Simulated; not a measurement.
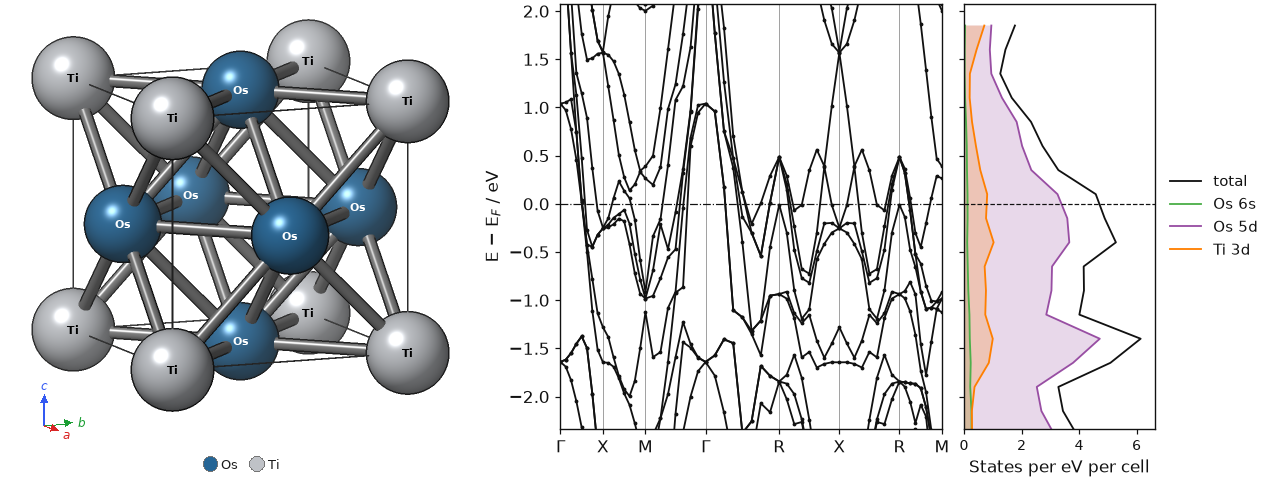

Band structure and density of states, beside the structure. Energies are counted from the Fermi level. The path runs straight from each named point to the next. The partial curves are projected on Löwdin-orthogonalised atomic shells.

Structure: TiOs₃, space group Pm-3m, 4 atoms in the cell.

Level of theory: DFT with r2SCAN, PAW plane waves, no spin polarisation, 9×9×9 k mesh, 500 eV cutoff.

Q: Does this material conduct, going by its bands?

A: A metal: 6 bands cross the Fermi level along this path.

Q: On which lines of the path do bands cross the Fermi level?

A: Bands cross the Fermi level on every line of the path.

The structure was built from a prototype or by substitution, so it need not be a known phase. Spin-orbit coupling is left out, which matters for Os.

Run time: the run behind this (4 atoms in its input) needed 32 s on one thread (processor not recorded). The program was a development build.
